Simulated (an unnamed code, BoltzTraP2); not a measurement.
# CsNaI2 (invented, started as alpha-NaFeO2): deformation potentials from strained cells

Wanted: volume and shear deformation potentials of CsNaI2 (invented, started as alpha-NaFeO2), with elastic constants from the same runs. The cell was relaxed beforehand at this level; its volume lies 3.8 % over that of the starting entry.

Main program and level: unnamed code; DFT PBE, scalar-relativistic, plane waves, PAW.

### 1. The starting structure

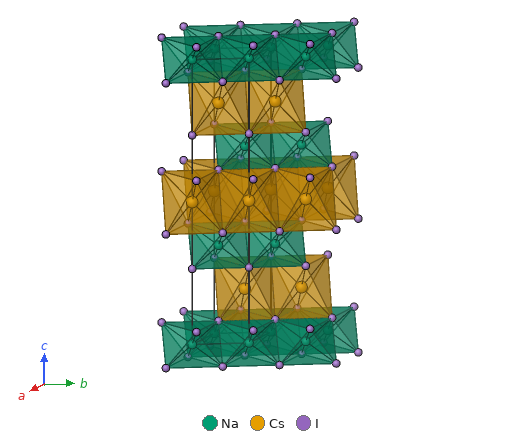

Start, viewed slightly off an axis; sodium teal, caesium orange, iodine purple. 1×2×1 cells are drawn. This picture shows the conventional cell, with its axes. Some periodic images of atoms are drawn too.

### 2. Tight relaxation

The runs that follow take small differences, which need a base closer to rest than an ordinary relaxation gives.

The input, input.yaml:

```yaml
crystal:
  lattice:
    - [2.505880106, 1.4467705538, 8.4968958577]
    - [-2.505880106, 1.4467705538, 8.4968958577]
    - [0.0, -2.8935411075, 8.4968958577]
  atoms:
    - { symbol: Na, position: [1.0, 0.0, 0.0] }
    - { symbol: Cs, position: [0.5, 0.5, 0.5] }
    - { symbol: I, position: [0.2653433876, 0.2653433876, 0.2653433876] }
    - { symbol: I, position: [0.7346566124, 0.7346566124, 0.7346566124] }
kpoints:
  mp_grid: { grid: [6, 6, 6] }
hamiltonian:
  xc: pbe
scf:
  occupations: { method: fixed }
output:
  forces: true
  stress: true
  eigenvalues: true
relax:
  adjacent_minimum: "off"
  f_tol: 0.001
  max_steps: 60
  cell: { stress_tol: 0.01 }
```

On the command line:

```bash
$ dft run input.yaml --threads 2 --pin off --max-ram 5120MiB --backend cpu --events-out ev --progress --plain --runs-dir out
```

Numbers of over 12 decimals in the logs are rounded to 6 here.

What it wrote:

```text
[...]
cell:  # Å, volume = 184.9537 Å³
    - [2.506162, 1.446933, 8.500690]
    - [-2.506162, 1.446933, 8.500690]
    - [0, -2.893866, 8.500690]
  atoms:
    - { symbol: Na, position: [1.0, 0.0, -5.551115123125783e-17] }
    - { symbol: Cs, position: [0.5, 0.5, 0.5] }
    - { symbol: I, position: [0.265417, 0.265417, 0.265417] }
    - { symbol: I, position: [0.734583, 0.734583, 0.734583] }
[key lines of the parts left out:]
SCF converged after 7 iterations
Free energy (F): -22188.557659 eV
Fermi energy:    2.435017 eV
P = ⅓ Tr σ = 0.0010 GPa (0.010 kbar)
```

It took 14 s on 2 threads of Intel Xeon Platinum 8488C (Sapphire Rapids), shared host; peak memory 0.62 GiB.

Little changed from the start: no atom moved by 0.005 Å and no cell edge by 0.1 %.

Numbers from this step:

```
free energy                         : -22188.5577 eV
pressure                            : 0.001020 GPa
energy per atom                     : -5547.1394 eV
volume per atom                     : 46.24 Å³
VBM k                               : 0, 0, 0
CBM k                               : 0, 0, 0
gap on the ground-state mesh        : 3.529 eV
direct gap on the ground-state mesh : 3.529 eV
```

### 3. Effective masses

The curvature is taken from levels at small steps around each extremum, in 13 directions and at two step lengths.

The input, input.yaml:

```yaml
crystal:
  lattice:
    - [2.506161879, 1.4469332355, 8.5006897787]
    - [-2.506161879, 1.4469332355, 8.5006897787]
    - [0.0, -2.893866471, 8.5006897787]
  atoms:
    - { symbol: Na, position: [1.0, 0.0, 0.0] }
    - { symbol: Cs, position: [0.5, 0.5, 0.5] }
    - { symbol: I, position: [0.2654169612, 0.2654169612, 0.2654169612] }
    - { symbol: I, position: [0.7345830388, 0.7345830388, 0.7345830388] }
kpoints:
  mp_grid: { grid: [6, 6, 6] }
hamiltonian:
  xc: pbe
scf:
  occupations: { method: gaussian, width: 0.01 }
  n_extra_bands: 10
output:
  eigenvalues: true
  eigenstates:
    kpoints:
      - [0.0, 0.0, 0.0]
      - [0.003190944, -0.003190944, 0.0]
      - [0.001842293, 0.001842293, -0.003684585]
      - [0.010823414, 0.010823414, 0.010823414]
      - [0.003559036, -0.000953641, -0.002605395]
      - [0.000953641, -0.003559036, 0.002605395]
      - [0.009909648, 0.005396971, 0.00765331]
      - [-0.005396971, -0.009909648, -0.00765331]
      [... 204 more points cut here ...]
checkpoint:
  read: start.run
  write: ck
  compress: false
  write_wavefunctions: false
  write_every: 100000
```

What it wrote:

```text
Warning: checkpoint.read: basis.xc_grid differs: saved 2, current 1 (points along each axis for each point of the dense box; where the key is left out runs that use forces, runs that use the stress, dielectric runs by a finite field, finite-displacement phonons, runs of phonons.displacement_patterns under a GGA or a meta-GGA, phonons by method: dfpt, dielectric runs by the response, runs on support functions, runs on [...]
[...]
--- Band table (eV; the first three rows and the last of 32) ---
  k-point 0: bands = [... 22 lower, 2.0686, 2.3665, 2.3665, 2.4350, 5.9638, 7.6952, 7.7279, 8.4484, ... 6 higher]
  k-point 1: bands = [... 22 lower, 1.9993, 2.0381, 2.3371, 2.3438, 6.5491, 7.7017, 8.0065, 8.5848, ... 6 higher]
  k-point 2: bands = [... 22 lower, 1.7681, 1.8642, 2.2303, 2.2861, 7.3071, 7.4846, 8.3543, 8.8469, ... 6 higher]
  k-point 31: bands = [... 22 lower, 2.1775, 2.1775, 2.2484, 2.2484, 7.0610, 7.1650, 7.3221, 8.6311, ... 6 higher]
[key lines of the parts left out:]
SCF converged after 2 iterations
Free energy (F): -22188.557672 eV
Fermi energy:    4.199424 eV
```

The job ended after 19 s (2 threads; peak memory 0.93 GiB; 37 s of CPU time).

Numbers from this step:

* gap: 3.529 eV
* least direct gap at the extrema: 3.529 eV

Principal masses from central differences at 0.008 and 0.03 1/Å; none where several bands meet, where no mass tensor could be fitted or where the gap at the point is too small for a parabola. Band extrema:

```csv
band,point,k1,k2,k3,valleys in the zone,degeneracy,E - E_VBM (eV),direct gap there (eV),m1 (m_e),m2 (m_e),m3 (m_e),DOS mass of one valley (m_e),conductivity mass (m_e),non-parabolicity (1/eV)
conduction,Γ,0,0,0,1,1,3.529,3.529,0.317,0.319,0.319,0.318,0.318,-
conduction,F,0,-0.5,-0.5,3,1,4.436,4.749,0.443,0.556,1.71,0.749,0.646,-
valence,Γ,0,0,0,1,1,0,3.529,0.507,2.03,2.03,1.28,1.01,-
valence,"(0.23,0.34,0.58)",0.2265,0.3409,-0.4172,12,1,-0.1166,4.966,0.961,2.5,11.8,3.05,1.97,-
```

The refined gap is 3.529 eV, within a few meV of the value on the ground-state mesh. Spin–orbit coupling is left out, and with these heavy atoms it can move the edges and change the masses.

### 4. Strained cell: uniform, +0.5 %

Uniform scaling of the cell gives the volume potentials and the stiffness against it.

The cell differs from the one that the last finished run ended in (a 8.980 → 9.025 Å, b 8.980 → 9.025 Å, c 8.980 → 9.025 Å).

The input, input.yaml:

```yaml
crystal:
  lattice:
    - [2.5186926884, 1.4541679017, 8.5431932276]
    - [-2.5186926884, 1.4541679017, 8.5431932276]
    - [0.0, -2.9083358033, 8.5431932276]
  atoms:
    - { symbol: Na, position: [1.0, 0.0, 0.0] }
    - { symbol: Cs, position: [0.5, 0.5, 0.5] }
    - { symbol: I, position: [0.2654169612, 0.2654169612, 0.2654169612] }
    - { symbol: I, position: [0.7345830388, 0.7345830388, 0.7345830388] }
kpoints:
  mp_grid: { grid: [6, 6, 6] }
hamiltonian:
  xc: pbe
scf:
  occupations: { method: gaussian, width: 0.01 }
  n_extra_bands: 7
output:
  forces: true
  stress: true
  eigenvalues: true
  eigenstates: { kpoints: [[0.0, 0.0, 0.0], [0.0, 0.0, 0.0]] }
  write_potential: true
  volumetric_format: npy
relax:
  adjacent_minimum: "off"
  f_tol: 0.002
  max_steps: 30
```

What it wrote:

```text
[...]
--- Relaxed structure (3 steps of the walk, 3 accepted, 0 SCFs on fresh bases) ---
  F+E_penalty+E_count = -22188.55627952 eV   max|allowed force component| = 1.673e-5 eV/Å
  atoms:
    - { symbol: Na, position: [1.0, 5.551115123125783e-17, 0.0] }
    - { symbol: Cs, position: [0.5, 0.5, 0.5] }
    - { symbol: I, position: [0.265273, 0.265273, 0.265273] }
    - { symbol: I, position: [0.734727, 0.734727, 0.734727] }
[key lines of the parts left out:]
SCF converged after 4 iterations
Free energy (F): -22188.556280 eV
Fermi energy:    4.064748 eV
P = ⅓ Tr σ = -0.1578 GPa (-1.578 kbar)
```

Wall time 11 s (2 threads); peak memory 0.58 GiB; 21 s of CPU time.

Hardly anything moved in the relaxation; the energy changed by under 0.2 meV an atom.

From the run's Fermi level; bands 1 to 26 are filled. Levels at the listed points:

```csv
k1,k2,k3,band 24 (eV),band 25 (eV),band 26 (eV),band 27 (eV),band 28 (eV),band 29 (eV)
0,0,0,-1.815,-1.815,-1.752,1.752,3.51,3.535
0,0,0,-1.815,-1.815,-1.752,1.752,3.51,3.535
```

The pressure is -0.16 GPa.

### 5. Strained cell: uniform, -0.5 %

The same strain reversed: the difference of the two runs gives the linear term.

The cell differs from the one that the last finished run ended in (a 9.025 → 8.935 Å, b 9.025 → 8.935 Å, c 9.025 → 8.935 Å).

Changes to input.yaml since step 4:

```diff
@@ -2,5 +2,5 @@
   lattice:
-    - [2.5186926884, 1.4541679017, 8.5431932276]
-    - [-2.5186926884, 1.4541679017, 8.5431932276]
-    - [0.0, -2.9083358033, 8.5431932276]
+    - [2.4936310696, 1.4396985693, 8.4581863298]
+    - [-2.4936310696, 1.4396985693, 8.4581863298]
+    - [0.0, -2.8793971386, 8.4581863299]
   atoms:
```

What it wrote:

```text
[...]
Crystal: 4 atoms, lattice volume = 182.193 Å³
Basis set: ecut = 420 eV, 3533 PW (Γ), FFT grids on a1−a2, a2, −a2+a3, exchange–correlation on 72×120×72 points (8 copies of the dense FFT grid, shifted against one another)
Bands: 33, of which v1, the nominal top of the filled ones, is band 26 counted from 1 (25 counted from 0)
Symmetry: 12 space group operations
[...]
--- Relaxed structure (3 steps of the walk, 3 accepted, 0 SCFs on fresh bases) ---
  F+E_penalty+E_count = -22188.55617703 eV   max|allowed force component| = 4.119e-5 eV/Å
  atoms:
    - { symbol: Na, position: [1.0, 0.0, 0.0] }
    - { symbol: Cs, position: [0.500000, 0.500000, 0.5] }
    - { symbol: I, position: [0.265547, 0.265547, 0.265547] }
    - { symbol: I, position: [0.734453, 0.734453, 0.734453] }
[key lines of the parts left out:]
SCF converged after 4 iterations
Free energy (F): -22188.556177 eV
Fermi energy:    4.337315 eV
P = ⅓ Tr σ = 0.1732 GPa (1.732 kbar)
```

The job ended after 11 s (2 threads; peak memory 0.59 GiB).

No atom moved by 0.005 Å in the relaxation.

From the run's Fermi level; bands 1 to 26 are filled. Levels at the listed points:

```csv
k1,k2,k3,band 24 (eV),band 25 (eV),band 26 (eV),band 27 (eV),band 28 (eV),band 29 (eV)
0,0,0,-1.851,-1.851,-1.777,1.777,3.481,3.521
0,0,0,-1.851,-1.851,-1.777,1.777,3.481,3.521
```

The pressure is 0.17 GPa.

### 6. Strained cell: along x, +0.5 %

A stretch along x gives the potentials and stresses for that axis.

The cell differs from the one that the last finished run ended in (a 8.935 → 8.983 Å, b 8.935 → 8.983 Å, c 8.935 → 8.980 Å).

Changes to input.yaml since step 5:

```diff
@@ -2,5 +2,5 @@
   lattice:
-    - [2.4936310696, 1.4396985693, 8.4581863298]
-    - [-2.4936310696, 1.4396985693, 8.4581863298]
-    - [0.0, -2.8793971386, 8.4581863299]
+    - [2.5186926884, 1.4469332355, 8.5006897787]
+    - [-2.5186926884, 1.4469332355, 8.5006897787]
+    - [0.0, -2.893866471, 8.5006897787]
   atoms:
```

What it wrote:

```text
[...]
Crystal: 4 atoms, lattice volume = 185.878 Å³
Basis set: ecut = 420 eV, 3671 PW (Γ), FFT grids on a1−a2, a2, −a2+a3, exchange–correlation on 72×128×72 points (8 copies of the dense FFT grid, shifted against one another)
Bands: 33, of which v1, the nominal top of the filled ones, is band 26 counted from 1 (25 counted from 0)
Symmetry: 4 space group operations
[...]
--- Relaxed structure (3 steps of the walk, 3 accepted, 0 SCFs on fresh bases) ---
  F+E_penalty+E_count = -22188.55744846 eV   max|allowed force component| = 5.801e-4 eV/Å
  atoms:
    - { symbol: Na, position: [1.0, 5.551115123125783e-17, 0.0] }
    - { symbol: Cs, position: [0.5, 0.5, 0.5] }
    - { symbol: I, position: [0.264828, 0.264828, 0.266519] }
    - { symbol: I, position: [0.735172, 0.735172, 0.733481] }
[key lines of the parts left out:]
SCF converged after 5 iterations
Free energy (F): -22188.557448 eV
Fermi energy:    4.156027 eV
P = ⅓ Tr σ = -0.0502 GPa (-0.502 kbar)
```

It took 22 s on 2 threads; peak memory 0.73 GiB.

No atom moved by 0.005 Å in the relaxation.

From the run's Fermi level; bands 1 to 26 are filled. Levels at the listed points:

```csv
k1,k2,k3,band 24 (eV),band 25 (eV),band 26 (eV),band 27 (eV),band 28 (eV),band 29 (eV)
0,0,0,-1.833,-1.83,-1.759,1.759,3.507,3.527
0,0,0,-1.833,-1.83,-1.759,1.759,3.507,3.527
```

### 7. Strained cell: along x, -0.5 %

The opposite sign, so that central differences cancel the even orders.

The cell differs from the one that the last finished run ended in (γ 32.6 → 32.3°; other edges change by under 0.2 %).

Changes to input.yaml since step 6:

```diff
@@ -2,4 +2,4 @@
   lattice:
-    - [2.5186926884, 1.4469332355, 8.5006897787]
-    - [-2.5186926884, 1.4469332355, 8.5006897787]
+    - [2.4936310696, 1.4469332355, 8.5006897787]
+    - [-2.4936310696, 1.4469332355, 8.5006897787]
     - [0.0, -2.893866471, 8.5006897787]
```

What it wrote:

```text
[...]
Crystal: 4 atoms, lattice volume = 184.029 Å³
Basis set: ecut = 420 eV, 3595 PW (Γ), FFT grids on a1−a2, a2, −a2+a3, exchange–correlation on 72×120×72 points (8 copies of the dense FFT grid, shifted against one another)
Bands: 33, of which v1, the nominal top of the filled ones, is band 26 counted from 1 (25 counted from 0)
Symmetry: 4 space group operations
[...]
--- Relaxed structure (3 steps of the walk, 3 accepted, 0 SCFs on fresh bases) ---
  F+E_penalty+E_count = -22188.55743712 eV   max|allowed force component| = 7.175e-4 eV/Å
  atoms:
    - { symbol: Na, position: [1.0, 5.551115123125783e-17, 0.0] }
    - { symbol: Cs, position: [0.5, 0.5, 0.5] }
    - { symbol: I, position: [0.265963, 0.265963, 0.264351] }
    - { symbol: I, position: [0.734037, 0.734037, 0.735649] }
[key lines of the parts left out:]
SCF converged after 5 iterations
Free energy (F): -22188.557437 eV
Fermi energy:    4.243226 eV
P = ⅓ Tr σ = 0.0545 GPa (0.545 kbar)
```

The job ended after 21 s (2 threads; peak memory 0.71 GiB).

Hardly anything moved in the relaxation; the energy changed by under 0.2 meV an atom.

From the run's Fermi level; bands 1 to 26 are filled. Levels at the listed points:

```csv
k1,k2,k3,band 24 (eV),band 25 (eV),band 26 (eV),band 27 (eV),band 28 (eV),band 29 (eV)
0,0,0,-1.837,-1.833,-1.77,1.77,3.485,3.53
0,0,0,-1.837,-1.833,-1.77,1.77,3.485,3.53
```

[end of part 1 of 2]

[Launcher and loader lines and one remark on files are left out of these logs.]

[Logs are printed without paths, hosts, clocks, repeated set-up lines and the standing remarks that a program may print on its own settings, such as how far it seeks lower states.]

[Hosts, paths, dates, database ids (printed as entryN), source tags and the programs' standing remarks are cut or masked in the printed files.]
